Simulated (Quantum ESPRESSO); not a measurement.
# Fields calculation, with input and output: Ga$_{3}$As (part 1 of 2)

Ga$_{3}$As (4 atoms in the cell), computed with Kohn-Sham DFT of a periodic cell, PBEsol with rVV10, JTH 2.0 LDA, no spin polarisation (Quantum ESPRESSO 7.5).

The structure was built on a prototype by a generator; it need not be a known phase.

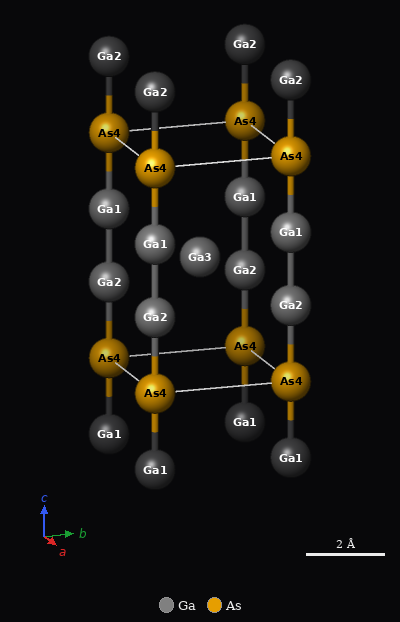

Figure 1. The structure as given in the input (ball-and-stick view of the cell of the calculation, seen slightly off an axis; neighbours outside the cell are drawn fainter; atoms are numbered from 1 in the order of the input). An atom can appear more than once, as a periodic image.

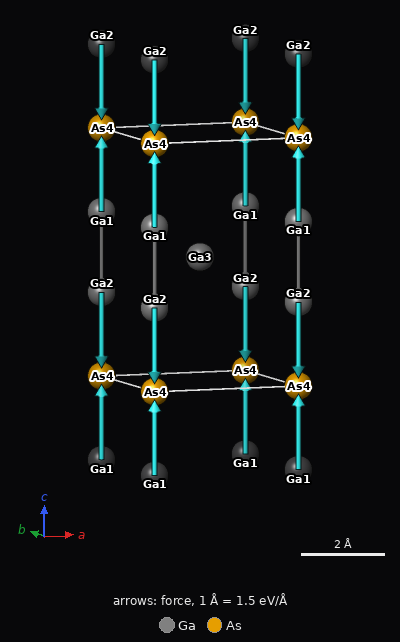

Figure 2. Forces on the atoms as teal arrows (ball-and-stick view of the cell of the calculation, seen slightly off an axis; neighbours outside the cell are drawn fainter; atoms are numbered from 1 in the order of the input). The largest act on Ga1, Ga2 (2.81 eV/Å). The geometry is not a stationary point of this energy.

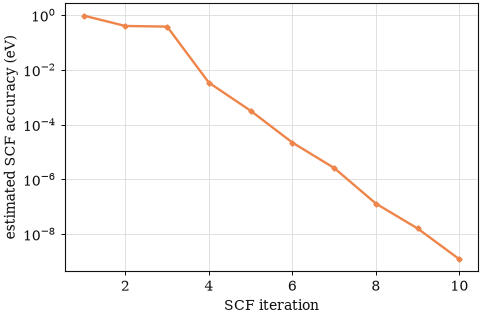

Figure 3. Convergence of the self-consistent field: estimated SCF accuracy against the iteration. The field takes 10 iterations in all.

The input and output of the run follow.

### The input
```
&CONTROL
  calculation = 'scf'
  prefix = 'pwscf'
  outdir = './tmp'
  pseudo_dir = './pseudo'
  tprnfor = .true.
  tstress = .true.
  disk_io = 'low'
/
&SYSTEM
  ibrav = 0
  nat = 4
  ntyp = 2
  ecutwfc = 36
  ecutrho = 216
  nbnd = 37
  input_dft = 'sla+pw+psx+psc+vv10'
  occupations = 'smearing'
  smearing = 'gaussian'
  degauss = 0.00367493
/
&ELECTRONS
  conv_thr = 8d-10
  electron_maxstep = 120
  mixing_beta = 0.5
/
ATOMIC_SPECIES
Ga    69.7230 Ga.LDA_PW-JTH.UPF
As    74.9216 As.LDA_PW-JTH.UPF
CELL_PARAMETERS angstrom
   3.7221578300    0.0000000000    0.0000000000
   0.0000000000    3.7221578300    0.0000000000
   0.0000000000    0.0000000000    6.0609893100
ATOMIC_POSITIONS crystal
Ga     0.0000000000    0.0000000000    0.6621256200
Ga     0.0000000000    0.0000000000    0.3378743800
Ga     0.5000000000    0.5000000000    0.5000000000
As     0.0000000000    0.0000000000    0.0000000000
K_POINTS automatic
7 7 5 0 0 0
```

### File pp_density.in
```
&INPUTPP
  prefix = 'pwscf'
  outdir = './tmp'
  filplot = 'density.dat'
  plot_num = 0
/
&PLOT
  nfile = 1
  filepp(1) = 'density.dat'
  iflag = 3
  output_format = 6
  fileout = 'density.cube'
/
```

### File pp_potential.in
```
&INPUTPP
  prefix = 'pwscf'
  outdir = './tmp'
  filplot = 'potential.dat'
  plot_num = 11
/
&PLOT
  nfile = 1
  filepp(1) = 'potential.dat'
  iflag = 3
  output_format = 6
  fileout = 'potential.cube'
/
```

### File pp_potential_ks.in
```
&INPUTPP
  prefix = 'pwscf'
  outdir = './tmp'
  filplot = 'potential_ks.dat'
  plot_num = 1
/
&PLOT
  nfile = 1
  filepp(1) = 'potential_ks.dat'
  iflag = 3
  output_format = 6
  fileout = 'potential_ks.cube'
/
```

Run as:
```bash
OMP_NUM_THREADS=1 pw.x -in pw.in > pw.out
OMP_NUM_THREADS=1 pp.x -in pp_density.in > pp_density.out
OMP_NUM_THREADS=1 pp.x -in pp_potential.in > pp_potential.out
OMP_NUM_THREADS=1 pp.x -in pp_potential_ks.in > pp_potential_ks.out
```

### The program's output
```
This program is part of the open-source Quantum ESPRESSO suite
     for quantum simulation of materials; please cite
         "P. Giannozzi et al., J. Phys.:Condens. Matter 21 395502 (2009);
         "P. Giannozzi et al., J. Phys.:Condens. Matter 29 465901 (2017);
         "P. Giannozzi et al., J. Chem. Phys. 152 154105 (2020);
          URL
     in publications or presentations arising from this work. More details at

     file Ga.LDA_PW-JTH.UPF: wavefunction(s)  0S 4P 0P 3D 0D renormalized
     file As.LDA_PW-JTH.UPF: wavefunction(s)  4S 0S 0P 3D 0D renormalized

     IMPORTANT: XC functional enforced from input :
     Exchange-correlation= SLA+PW+PSX+PSC+VV10
                           (   1   4  10   8  26   0   0)
     Any further DFT definition will be discarded
     Please, verify this is what you really want

     Message from routine setup:
     using ibrav=0 with symmetry is DISCOURAGED, use correct ibrav instead

     G-vector sticks info
     --------------------
     sticks:   dense  smooth     PW     G-vecs:    dense   smooth      PW
     Sum         853     569    177                30449    16523    2713

     Using Slab Decomposition

     bravais-lattice index     =            0
     lattice parameter (alat)  =       7.0339  a.u.
     unit-cell volume          =     566.6693 (a.u.)^3
     number of atoms/cell      =            4
     number of atomic types    =            2
     number of electrons       =        54.00
     number of Kohn-Sham states=           37
     kinetic-energy cutoff     =      36.0000  Ry
     charge density cutoff     =     216.0000  Ry
     scf convergence threshold =      8.0E-10
     mixing beta               =       0.5000
     number of iterations used =            8  plain     mixing
     Exchange-correlation= SLA+PW+PSX+PSC+VV10
                           (   1   4  10   8  26   0   0)

     celldm(1)=   7.033859  celldm(2)=   0.000000  celldm(3)=   0.000000
     celldm(4)=   0.000000  celldm(5)=   0.000000  celldm(6)=   0.000000

     crystal axes: (cart. coord. in units of alat)
               a(1) = (   1.000000   0.000000   0.000000 )
               a(2) = (   0.000000   1.000000   0.000000 )
               a(3) = (   0.000000   0.000000   1.628354 )

     reciprocal axes: (cart. coord. in units 2 pi/alat)
               b(1) = (  1.000000  0.000000  0.000000 )
               b(2) = (  0.000000  1.000000  0.000000 )
               b(3) = (  0.000000  0.000000  0.614117 )

     PseudoPot. # 1 for Ga read from file:
     Ga.LDA_PW-JTH.UPF
     Pseudo is Projector augmented-wave + core cor, Zval = 13.0
     Generated using ATOMPAW code
     Shape of augmentation charge: BESSEL
     Using radial grid of 1052 points,  6 beta functions with:
                l(1) =   0
                l(2) =   0
                l(3) =   1
                l(4) =   1
                l(5) =   2
                l(6) =   2
     Q(r) pseudized with 0 coefficients

     PseudoPot. # 2 for As read from file:
     As.LDA_PW-JTH.UPF
     Pseudo is Projector augmented-wave + core cor, Zval = 15.0
     Generated using ATOMPAW code
     Shape of augmentation charge: BESSEL
     Using radial grid of 1057 points,  6 beta functions with:
                l(1) =   0
                l(2) =   0
                l(3) =   1
                l(4) =   1
                l(5) =   2
                l(6) =   2
     Q(r) pseudized with 0 coefficients

     atomic species   valence    mass     pseudopotential
     Ga               13.00    69.72300     Ga( 1.00)
     As               15.00    74.92160     As( 1.00)

     16 Sym. Ops., with inversion, found

   Cartesian axes

     site n.     atom                  positions (alat units)
         1        Ga     tau(   1) = (   0.0000000   0.0000000   1.0781747  )
         2        Ga     tau(   2) = (   0.0000000   0.0000000   0.5501790  )
         3        Ga     tau(   3) = (   0.5000000   0.5000000   0.8141768  )
         4        As     tau(   4) = (   0.0000000   0.0000000   0.0000000  )

     number of k points=    30  Gaussian smearing, width (Ry)=  0.0037
                       cart. coord. in units 2pi/alat
        k(    1) = (   0.0000000   0.0000000   0.0000000), wk =   0.0081633
        k(    2) = (   0.0000000   0.0000000   0.1228234), wk =   0.0163265
        k(    3) = (   0.0000000   0.0000000   0.2456469), wk =   0.0163265
        k(    4) = (   0.0000000   0.1428571   0.0000000), wk =   0.0326531
        k(    5) = (   0.0000000   0.1428571   0.1228234), wk =   0.0653061
        k(    6) = (   0.0000000   0.1428571   0.2456469), wk =   0.0653061
        k(    7) = (   0.0000000   0.2857143   0.0000000), wk =   0.0326531
        k(    8) = (   0.0000000   0.2857143   0.1228234), wk =   0.0653061
        k(    9) = (   0.0000000   0.2857143   0.2456469), wk =   0.0653061
        k(   10) = (   0.0000000   0.4285714   0.0000000), wk =   0.0326531
        k(   11) = (   0.0000000   0.4285714   0.1228234), wk =   0.0653061
        k(   12) = (   0.0000000   0.4285714   0.2456469), wk =   0.0653061
        k(   13) = (   0.1428571   0.1428571   0.0000000), wk =   0.0326531
        k(   14) = (   0.1428571   0.1428571   0.1228234), wk =   0.0653061
        k(   15) = (   0.1428571   0.1428571   0.2456469), wk =   0.0653061
        k(   16) = (   0.1428571   0.2857143   0.0000000), wk =   0.0653061
        k(   17) = (   0.1428571   0.2857143   0.1228234), wk =   0.1306122
        k(   18) = (   0.1428571   0.2857143   0.2456469), wk =   0.1306122
        k(   19) = (   0.1428571   0.4285714   0.0000000), wk =   0.0653061
        k(   20) = (   0.1428571   0.4285714   0.1228234), wk =   0.1306122
        k(   21) = (   0.1428571   0.4285714   0.2456469), wk =   0.1306122
        k(   22) = (   0.2857143   0.2857143   0.0000000), wk =   0.0326531
        k(   23) = (   0.2857143   0.2857143   0.1228234), wk =   0.0653061
        k(   24) = (   0.2857143   0.2857143   0.2456469), wk =   0.0653061
        k(   25) = (   0.2857143   0.4285714   0.0000000), wk =   0.0653061
        k(   26) = (   0.2857143   0.4285714   0.1228234), wk =   0.1306122
        k(   27) = (   0.2857143   0.4285714   0.2456469), wk =   0.1306122
        k(   28) = (   0.4285714   0.4285714   0.0000000), wk =   0.0326531
        k(   29) = (   0.4285714   0.4285714   0.1228234), wk =   0.0653061
        k(   30) = (   0.4285714   0.4285714   0.2456469), wk =   0.0653061

     Dense  grid:    30449 G-vectors     FFT dimensions: (  36,  36,  54)

     Smooth grid:    16523 G-vectors     FFT dimensions: (  27,  27,  45)

     Initial potential from superposition of free atoms

     starting charge      53.9929, renormalised to      54.0000

Carrying out rVV10 run using the following parameters:
Nqs =      20    Nr_points =    1024   r_max =   100.000
b_value =  6.30000    beta =  0.00901
     q_mesh =  0.00010000  0.00030000  0.00058939  0.00100810
               0.00161396  0.00249058  0.00375900  0.00559430
               0.00824984  0.01209221  0.01765183  0.02569619
               0.03733578  0.05417739  0.07854596  0.11380545
               0.16482331  0.23864234  0.34545298  0.50000000

Gradients computed in Reciprocal space

     Starting wfcs are   72 randomized atomic wfcs

     Self-consistent Calculation

     iteration #  1     ecut=    36.00 Ry     beta= 0.50
     Davidson diagonalization with overlap
     ethr =  1.00E-02,  avg # of iterations =  5.5

     Threshold (ethr) on eigenvalues was too large:
     Diagonalizing with lowered threshold

     Davidson diagonalization with overlap
     ethr =  1.26E-04,  avg # of iterations =  3.3

     total energy              =   -1178.10358783 Ry
     estimated scf accuracy    <       0.07076600 Ry

     iteration #  2     ecut=    36.00 Ry     beta= 0.50
     Davidson diagonalization with overlap
     ethr =  1.31E-04,  avg # of iterations =  2.3

     total energy              =   -1178.10188835 Ry
     estimated scf accuracy    <       0.02948076 Ry

     iteration #  3     ecut=    36.00 Ry     beta= 0.50
     Davidson diagonalization with overlap
     ethr =  5.46E-05,  avg # of iterations =  3.0

     total energy              =   -1178.10675381 Ry
     estimated scf accuracy    <       0.02769896 Ry

     iteration #  4     ecut=    36.00 Ry     beta= 0.50
     Davidson diagonalization with overlap
     ethr =  5.13E-05,  avg # of iterations =  1.6

     total energy              =   -1178.10998382 Ry
     estimated scf accuracy    <       0.00024861 Ry

     iteration #  5     ecut=    36.00 Ry     beta= 0.50
     Davidson diagonalization with overlap
     ethr =  4.60E-07,  avg # of iterations =  4.0

     total energy              =   -1178.11001846 Ry
     estimated scf accuracy    <       0.00002386 Ry

     iteration #  6     ecut=    36.00 Ry     beta= 0.50
     Davidson diagonalization with overlap
     ethr =  4.42E-08,  avg # of iterations =  3.3

     total energy              =   -1178.11002208 Ry
     estimated scf accuracy    <       0.00000164 Ry

     iteration #  7     ecut=    36.00 Ry     beta= 0.50
     Davidson diagonalization with overlap
     ethr =  3.04E-09,  avg # of iterations =  3.8

     total energy              =   -1178.11002250 Ry
     estimated scf accuracy    <       0.00000019 Ry

     iteration #  8     ecut=    36.00 Ry     beta= 0.50
     Davidson diagonalization with overlap
     ethr =  3.44E-10,  avg # of iterations =  2.5

     total energy              =   -1178.11002254 Ry
     estimated scf accuracy    <          9.9E-09 Ry

     iteration #  9     ecut=    36.00 Ry     beta= 0.50
     Davidson diagonalization with overlap
     ethr =  1.83E-11,  avg # of iterations =  3.2

     total energy              =   -1178.11002254 Ry
     estimated scf accuracy    <          1.2E-09 Ry

     iteration # 10     ecut=    36.00 Ry     beta= 0.50
     Davidson diagonalization with overlap
     ethr =  2.15E-12,  avg # of iterations =  2.2

     End of self-consistent calculation

          k = 0.0000 0.0000 0.0000 (  2069 PWs)   bands (ev):

   -26.7871 -26.6760 -26.6760 -26.6043 -26.6020  -8.0169  -7.1149  -7.1149
    -6.6306  -6.6210  -6.4252  -6.4087  -6.3501  -6.2745  -6.2745  -5.8152
    -5.7772  -5.7772  -5.7579  -5.7003  -3.4634  -0.6138   1.4709   7.6055
     7.6055   8.4029  10.4887  10.8498  10.8498  13.2864  13.7084  13.7084
    13.8725  14.0327  17.0333  17.1398  17.8193

          k = 0.0000 0.0000 0.1228 (  2070 PWs)   bands (ev):

   -26.7870 -26.6760 -26.6760 -26.6043 -26.6020  -7.9817  -7.1090  -7.1090
    -6.6306  -6.6209  -6.4253  -6.4087  -6.4070  -6.2819  -6.2819  -5.8152
    -5.7773  -5.7773  -5.7579  -5.7003  -3.3474  -1.2229   2.4166   7.7868
     7.7868   8.3985   9.3415  10.2199  10.2199  13.2551  13.3979  14.5653
    14.5653  14.9060  16.0614  18.8768  18.8768

          k = 0.0000 0.0000 0.2456 (  2078 PWs)   bands (ev):

   -26.7867 -26.6760 -26.6760 -26.6043 -26.6020  -7.9193  -7.0993  -7.0993
    -6.6306  -6.6208  -6.5034  -6.4256  -6.4087  -6.2940  -6.2940  -5.8152
    -5.7774  -5.7774  -5.7579  -5.7003  -3.0696  -1.9658   4.0191   7.3021
     8.2998   8.2998   8.5868   9.2285   9.2285  12.5429  13.6500  15.2278
    16.1436  16.1436  16.7885  18.1449  18.1449

          k = 0.0000 0.1429 0.0000 (  2071 PWs)   bands (ev):

   -26.7870 -26.6761 -26.6760 -26.6039 -26.6021  -8.0145  -7.1251  -7.1195
    -6.6205  -6.6081  -6.4222  -6.4188  -6.3519  -6.2760  -6.2743  -5.8046
    -5.7764  -5.7677  -5.7585  -5.7150  -3.3363  -0.4634   1.6110   5.8198
     7.7826   8.8467   9.9597  10.6820  10.9795  13.3791  13.8497  14.1063
    14.3701  14.7154  17.2429  17.3787  17.6582

          k = 0.0000 0.1429 0.1228 (  2072 PWs)   bands (ev):

   -26.7869 -26.6761 -26.6760 -26.6039 -26.6021  -7.9798  -7.1192  -7.1137
    -6.6204  -6.6080  -6.4229  -6.4188  -6.4064  -6.2838  -6.2816  -5.8046
    -5.7780  -5.7678  -5.7585  -5.7150  -3.2244  -1.0582   2.5322   5.9504
     7.9656   8.2965   9.5805  10.3597  10.4442  12.9057  14.0403  14.5423
    14.6630  15.8853  16.9742  17.2539  17.6661

          k = 0.0000 0.1429 0.2456 (  2079 PWs)   bands (ev):

   -26.7866 -26.6761 -26.6760 -26.6039 -26.6021  -7.9185  -7.1092  -7.1040
    -6.6204  -6.6078  -6.5014  -6.4221  -6.4188  -6.2964  -6.2938  -5.8045
    -5.7800  -5.7679  -5.7584  -5.7149  -2.9649  -1.7751   4.0549   6.2617
     7.1890   8.4099   8.4933   9.3617  10.2829  12.9924  14.4732  14.8935
    16.1092  16.1293  16.8799  17.0761  17.7706

          k = 0.0000 0.2857 0.0000 (  2064 PWs)   bands (ev):

   -26.7868 -26.6764 -26.6759 -26.6031 -26.6024  -8.0092  -7.1470  -7.1293
    -6.5975  -6.5790  -6.4404  -6.4178  -6.3533  -6.2795  -6.2738  -5.7858
    -5.7745  -5.7573  -5.7485  -5.7474  -3.0127  -0.0177   1.9721   3.7527
     7.6941   8.2375   8.7400  11.3647  11.4333  13.4413  14.2156  14.4252
    15.0318  15.5981  15.7787  17.3243  17.5189

          k = 0.0000 0.2857 0.1228 (  2065 PWs)   bands (ev):
```

Run time: the Quantum ESPRESSO run behind this (4 atoms in its input) took 83 s (wall time) on one thread of Intel Xeon Platinum 8259CL (Skylake/Cascade Lake). The host was shared with other jobs, which can slow a run.
